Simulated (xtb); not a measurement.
# Geometry relaxation of SiNH2BrF2 (part 1 of 3)

- system: SiNH2BrF2, SMILES N[Si](F)(F)Br
- method: GFN2-xTB (xtb 6.7.1)

The atoms were displaced at random from an optimised geometry.

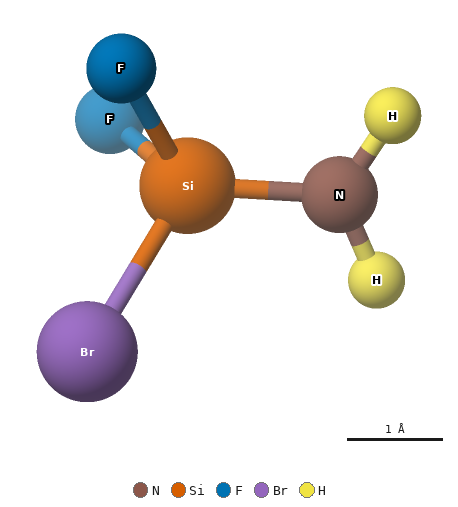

Fig. 1: The input geometry (ball-and-stick view, seen at a tilt). Bond lengths as drawn: Br–Si 2.15 Å, F–Si 1.49 to 1.79 Å, H–N 1.02 to 1.03 Å and N–Si 1.60 Å.

## Input file (mol.xyz)
```
7
BrF2H2NSi
N     -0.97041     0.42233     0.54223
Si     0.21158    -0.09050    -0.40983
F      1.05659    -1.55117     0.19819
F      0.07316    -0.89820    -1.64836
Br     1.88146     1.24967    -0.61953
H     -1.52878    -0.23915     1.07401
H     -1.21499     1.41645     0.42846
```

Machine: 1 thread of Intel Xeon (Sapphire Rapids), 64 GiB of memory available, shared host.

Launched with:
```bash
xtb mol.xyz --gfn2 --opt crude -P 1 | tee mol.out
```

## Log
```
* xtb version 6.7.1
   ID    Z sym.   atoms
    1    7 N      1
    2   14 Si     2
    3    9 F      3, 4
    4   35 Br     5
    5    1 H      6, 7

           -------------------------------------------------
          |                Calculation Setup                |
           -------------------------------------------------

          program call               : xtb mol.xyz --gfn2 --opt crude -P 1
          coordinate file            : mol.xyz
          omp threads                :                     1

           -------------------------------------------------
          |                 G F N 2 - x T B                 |
           -------------------------------------------------

      * Hamiltonian:
        H0-scaling (s, p, d)           1.850000    2.230000    2.230000
        zeta-weighting                 0.500000
      * Dispersion:
        s8                             2.700000
        a1                             0.520000
        a2                             5.000000
        s9                             5.000000
      * Repulsion:
        kExp                           1.500000    1.000000
        rExp                           1.000000
      * Coulomb:
        alpha                          2.000000
        third order                    shell-resolved
        anisotropic                    true
        a3                             3.000000
        a5                             4.000000
        cn-shift                       1.200000
        cn-exp                         4.000000
        max-rad                        5.000000

          ...................................................
          :                      SETUP                      :
          :.................................................:
          :  # basis functions                  34          :
          :  # atomic orbitals                  32          :
          :  # shells                           14          :
          :  # electrons                        32          :
          :  max. iterations                   250          :
          :  Hamiltonian                  GFN2-xTB          :
          :  restarted?                      false          :
          :  GBSA solvation                  false          :
          :  PC potential                    false          :
          :  electronic temp.          300.0000000     K    :
          :  accuracy                    1.0000000          :
          :  -> integral cutoff          0.2500000E+02      :
          :  -> integral neglect         0.1000000E-07      :
          :  -> SCF convergence          0.1000000E-05 Eh   :
          :  -> wf. convergence          0.1000000E-03 e    :
          :  Broyden damping             0.4000000          :
          :  net charge                          0          :
          :  unpaired electrons                  0          :
          ...................................................

 iter      E             dE          RMSdq      gap      omega  full diag
   1    -19.3813196 -0.193813E+02  0.882E+00    6.17       0.0  T
   2    -19.4627793 -0.814597E-01  0.475E+00    6.21       1.0  T
   3    -19.4686363 -0.585693E-02  0.259E+00    6.58       1.0  T
   4    -19.4666718  0.196446E-02  0.219E+00    5.77       1.0  T
   5    -19.4777451 -0.110733E-01  0.106E+00    6.15       1.0  T
   6    -19.4783617 -0.616558E-03  0.721E-01    6.18       1.0  T
   7    -19.4789270 -0.565353E-03  0.344E-01    6.26       1.0  T
   8    -19.4790610 -0.134026E-03  0.105E-01    6.30       1.0  T
   9    -19.4790669 -0.587086E-05  0.473E-02    6.32       1.0  T
  10    -19.4790682 -0.128263E-05  0.198E-02    6.32       1.9  T
  11    -19.4790681  0.140910E-06  0.183E-02    6.31       2.1  T
  12    -19.4790688 -0.709030E-06  0.611E-03    6.31       6.2  T
  13    -19.4790688  0.113571E-07  0.288E-03    6.31      13.1  T
  14    -19.4790688 -0.356131E-07  0.686E-04    6.31      55.1  T
  15    -19.4790688  0.706592E-09  0.692E-04    6.31      54.6  T

   *** convergence criteria satisfied after 15 iterations ***

         #    Occupation            Energy/Eh            Energy/eV
      -------------------------------------------------------------
         1        2.0000           -0.9212805             -25.0693
       ...           ...                  ...                  ...
        10        2.0000           -0.5028900             -13.6843
        11        2.0000           -0.4824467             -13.1280
        12        2.0000           -0.4719381             -12.8421
        13        2.0000           -0.4690151             -12.7626
        14        2.0000           -0.4645566             -12.6412
        15        2.0000           -0.4446752             -12.1002
        16        2.0000           -0.4439316             -12.0800 (HOMO)
        17                         -0.2119066              -5.7663 (LUMO)
        18                         -0.1570567              -4.2737
        19                         -0.1287106              -3.5024
        20                         -0.0639399              -1.7399
        21                         -0.0076567              -0.2083
       ...                                ...                  ...
        32                          1.3364855              36.3676
      -------------------------------------------------------------
                  HL-Gap            0.2320250 Eh            6.3137 eV
             Fermi-level           -0.3279191 Eh           -8.9231 eV

 SCC (total)                   0 d,  0 h,  0 min,  0.005 sec
 SCC setup                      ...        0 min,  0.000 sec (  1.163%)
 Dispersion                     ...        0 min,  0.000 sec (  0.408%)
 classical contributions        ...        0 min,  0.000 sec (  0.176%)
 integral evaluation            ...        0 min,  0.001 sec ( 15.675%)
 iterations                     ...        0 min,  0.003 sec ( 54.220%)
 molecular gradient             ...        0 min,  0.001 sec ( 27.185%)
 printout                       ...        0 min,  0.000 sec (  1.036%)

         :::::::::::::::::::::::::::::::::::::::::::::::::::::
         ::                     SUMMARY                     ::
         :::::::::::::::::::::::::::::::::::::::::::::::::::::
         :: total energy             -19.355834488889 Eh    ::
         :: gradient norm              0.196597330532 Eh/a0 ::
         :: HOMO-LUMO gap              6.313722280500 eV    ::
         ::.................................................::
         :: SCC energy               -19.479067052087 Eh    ::
         :: -> isotropic ES            0.064592450449 Eh    ::
         :: -> anisotropic ES         -0.003159623935 Eh    ::
         :: -> anisotropic XC         -0.021437875618 Eh    ::
         :: -> dispersion             -0.004697478916 Eh    ::
         :: repulsion energy           0.123232563198 Eh    ::
         :: add. restraining           0.000000000000 Eh    ::
         :: total charge              -0.000000000000 e     ::
         :::::::::::::::::::::::::::::::::::::::::::::::::::::

      -----------------------------------------------------------
     |                   =====================                   |
     |                        A N C O P T                        |
     |                   =====================                   |
     |               Approximate Normal Coordinate               |
     |                Rational Function Optimizer                |
      -----------------------------------------------------------
      -----------------------------------------------------------
     |                   =====================                   |
     |                        A N C O P T                        |
     |                   =====================                   |
     |               Approximate Normal Coordinate               |
     |                Rational Function Optimizer                |
      -----------------------------------------------------------

          ...................................................
          :                      SETUP                      :
          :.................................................:
          :   optimization level             crude          :
          :   max. optcycles                   200          :
          :   ANC micro-cycles                  20          :
          :   degrees of freedom                15          :
          :.................................................:
          :   RF solver                   davidson          :
          :   write xtbopt.log                true          :
          :   linear?                        false          :
          :   energy convergence         0.5000000E-03 Eh   :
          :   grad. convergence          0.1000000E-01 Eh/α :
          :   maxmium RF displ.          1.0000000          :
          :   Hlow (freq-cutoff)         0.1000000E-01      :
          :   Hmax (freq-cutoff)         5.0000000          :
          :   S6 in model hess.         20.0000000          :
          ...................................................

generating ANC from exact Hessian ...
Using Lindh-Hessian (1995)
 Shifting diagonal of input Hessian by    2.5165162525771926E-003
 Lowest  eigenvalues of input Hessian
    0.000000    0.000000    0.000000    0.000000    0.000000    0.000000
    0.010000    0.018985    0.032829    0.059652    0.080082    0.118191
    0.153084    0.247447    0.265566    0.420286    0.652893    0.945094
 Highest eigenvalues
    0.420286    0.652893    0.945094    1.531200    1.756524    2.716152

........................................................................
.............................. CYCLE    1 ..............................
........................................................................

 iter      E             dE          RMSdq      gap      omega  full diag
   1    -19.4790688 -0.194791E+02  0.721E-05    6.31       0.0  T
   2    -19.4790688 -0.152696E-10  0.582E-05    6.31     649.9  T
   3    -19.4790688 -0.131308E-10  0.270E-05    6.31    1399.9  T
     SCC iter.                  ...        0 min,  0.001 sec
     gradient                   ...        0 min,  0.001 sec
 * total energy  :   -19.3558345 Eh     change       -0.2240075E-08 Eh
   gradient norm :     0.1965978 Eh/α   predicted     0.0000000E+00 (-100.00%)
   displ. norm   :     0.3212415 α      lambda       -0.3739931E-01
   maximum displ.:     0.1982610 α      in ANC's #1, #8, #9, ...

........................................................................
.............................. CYCLE    2 ..............................
........................................................................

 iter      E             dE          RMSdq      gap      omega  full diag
   1    -19.4820615 -0.194821E+02  0.123E+00    6.57       0.0  T
   2    -19.4829207 -0.859183E-03  0.735E-01    6.52       1.0  T
   3    -19.4830059 -0.851646E-04  0.517E-01    6.50       1.0  T
   4    -19.4830207 -0.148062E-04  0.113E-01    6.52       1.0  T
   5    -19.4830269 -0.617280E-05  0.704E-02    6.50       1.0  T
   6    -19.4830270 -0.112684E-06  0.716E-02    6.51       1.0  T
   7    -19.4830360 -0.898864E-05  0.306E-02    6.50       1.2  T
   8    -19.4830369 -0.877128E-06  0.109E-02    6.50       3.5  T
   9    -19.4830370 -0.163824E-06  0.229E-03    6.50      16.5  T
  10    -19.4830370 -0.606921E-09  0.754E-04    6.50      50.1  T
  11    -19.4830370 -0.151758E-09  0.346E-04    6.50     109.4  T
     SCC iter.                  ...        0 min,  0.002 sec
     gradient                   ...        0 min,  0.001 sec
 * total energy  :   -19.3835485 Eh     change       -0.2771399E-01 Eh
   gradient norm :     0.1069864 Eh/α   predicted    -0.2062938E-01 ( -25.56%)
   displ. norm   :     0.3334003 α      lambda       -0.2794241E-01
   maximum displ.:     0.1782812 α      in ANC's #12, #9, #8, ...

........................................................................
.............................. CYCLE    3 ..............................
........................................................................

 iter      E             dE          RMSdq      gap      omega  full diag
   1    -19.4932742 -0.194933E+02  0.129E+00    7.14       0.0  T
   2    -19.4952842 -0.201002E-02  0.879E-01    7.10       1.0  T
   3    -19.4954312 -0.146967E-03  0.757E-01    7.11       1.0  T
   4    -19.4954295  0.170551E-05  0.164E-01    7.08       1.0  T
   5    -19.4954800 -0.505595E-04  0.873E-02    7.12       1.0  T
   6    -19.4954924 -0.124008E-04  0.685E-02    7.11       1.0  T
   7    -19.4954975 -0.504488E-05  0.480E-02    7.11       1.0  T
   8    -19.4955010 -0.348658E-05  0.749E-03    7.12       5.0  T
   9    -19.4955010 -0.582947E-07  0.270E-03    7.12      14.0  T
  10    -19.4955010 -0.250428E-08  0.148E-03    7.12      25.5  T
  11    -19.4955010 -0.146609E-08  0.779E-04    7.12      48.5  T
  12    -19.4955010 -0.443595E-09  0.309E-04    7.12     122.4  T
     SCC iter.                  ...        0 min,  0.002 sec
     gradient                   ...        0 min,  0.001 sec
 * total energy  :   -19.3990884 Eh     change       -0.1553990E-01 Eh
   gradient norm :     0.0321285 Eh/α   predicted    -0.1552418E-01 (  -0.10%)
   displ. norm   :     0.2126644 α      lambda       -0.2414060E-02
   maximum displ.:     0.1724502 α      in ANC's #1, #5, #3, ...

........................................................................
.............................. CYCLE    4 ..............................
........................................................................

 iter      E             dE          RMSdq      gap      omega  full diag
   1    -19.4919464 -0.194919E+02  0.778E-01    7.18       0.0  T
   2    -19.4920988 -0.152390E-03  0.494E-01    7.14       1.0  T
   3    -19.4921062 -0.741965E-05  0.257E-01    7.15       1.0  T
   4    -19.4920828  0.233797E-04  0.110E-01    7.11       1.0  T
   5    -19.4921450 -0.621409E-04  0.792E-02    7.14       1.0  T
   6    -19.4921532 -0.825942E-05  0.401E-02    7.14       1.0  T
   7    -19.4921548 -0.154872E-05  0.250E-02    7.13       1.5  T
   8    -19.4921551 -0.295630E-06  0.403E-03    7.13       9.4  T
   9    -19.4921551 -0.122154E-07  0.154E-03    7.13      24.5  T
  10    -19.4921551 -0.231772E-09  0.630E-04    7.13      60.0  T
  11    -19.4921551 -0.396412E-09  0.253E-04    7.13     149.6  T
     SCC iter.                  ...        0 min,  0.002 sec
     gradient                   ...        0 min,  0.001 sec
 * total energy  :   -19.3997798 Eh     change       -0.6914677E-03 Eh
   gradient norm :     0.0228768 Eh/α   predicted    -0.1261617E-02 (  82.45%)
   displ. norm   :     0.1285663 α      lambda       -0.1095075E-02
   maximum displ.:     0.1089254 α      in ANC's #1, #6, #4, ...

........................................................................
.............................. CYCLE    5 ..............................
........................................................................

 iter      E             dE          RMSdq      gap      omega  full diag
   1    -19.4963767 -0.194964E+02  0.421E-01    7.12       0.0  T
   2    -19.4963969 -0.201784E-04  0.262E-01    7.14       1.0  T
   3    -19.4964017 -0.478901E-05  0.819E-02    7.14       1.0  T
   4    -19.4964032 -0.147870E-05  0.365E-02    7.15       1.0  T
   5    -19.4964037 -0.554032E-06  0.374E-02    7.14       1.0  T
   6    -19.4964059 -0.217640E-05  0.167E-02    7.14       2.3  T
   7    -19.4964062 -0.256584E-06  0.963E-03    7.14       3.9  T
   8    -19.4964063 -0.750656E-07  0.188E-03    7.14      20.1  T
   9    -19.4964063 -0.315323E-08  0.885E-04    7.14      42.7  T
  10    -19.4964063 -0.673381E-09  0.404E-04    7.14      93.6  T
     SCC iter.                  ...        0 min,  0.002 sec
     gradient                   ...        0 min,  0.001 sec
 * total energy  :   -19.4005059 Eh     change       -0.7260183E-03 Eh
   gradient norm :     0.0133122 Eh/α   predicted    -0.5565851E-03 ( -23.34%)
   displ. norm   :     0.0823167 α      lambda       -0.4692402E-03
   maximum displ.:     0.0520416 α      in ANC's #2, #6, #5, ...

........................................................................
.............................. CYCLE    6 ..............................
........................................................................

 iter      E             dE          RMSdq      gap      omega  full diag
   1    -19.4986420 -0.194986E+02  0.265E-01    7.24       0.0  T
   2    -19.4986551 -0.130839E-04  0.174E-01    7.25       1.0  T
   3    -19.4986573 -0.221032E-05  0.750E-02    7.25       1.0  T
   4    -19.4986575 -0.212193E-06  0.218E-02    7.25       1.7  T
   5    -19.4986583 -0.832781E-06  0.220E-02    7.25       1.7  T
   6    -19.4986590 -0.649949E-06  0.889E-03    7.25       4.3  T
   7    -19.4986591 -0.676435E-07  0.317E-03    7.25      11.9  T
   8    -19.4986591 -0.826348E-08  0.113E-03    7.25      33.3  T
   9    -19.4986591 -0.137390E-08  0.541E-04    7.25      69.9  T
  10    -19.4986591 -0.249937E-09  0.257E-04    7.25     146.9  T
     SCC iter.                  ...        0 min,  0.001 sec
     gradient                   ...        0 min,  0.001 sec
 * total energy  :   -19.4007635 Eh     change       -0.2575982E-03 Eh
   gradient norm :     0.0113081 Eh/α   predicted    -0.2362118E-03 (  -8.30%)
   displ. norm   :     0.0602626 α      lambda       -0.1704140E-03
   maximum displ.:     0.0386767 α      in ANC's #1, #5, #2, ...
```

Cost: the xtb run behind this (7 atoms in its input) took 0.07 s of wall time on one thread of Intel Xeon Platinum 8488C (Sapphire Rapids). The machine was shared with other jobs, which can slow a run.
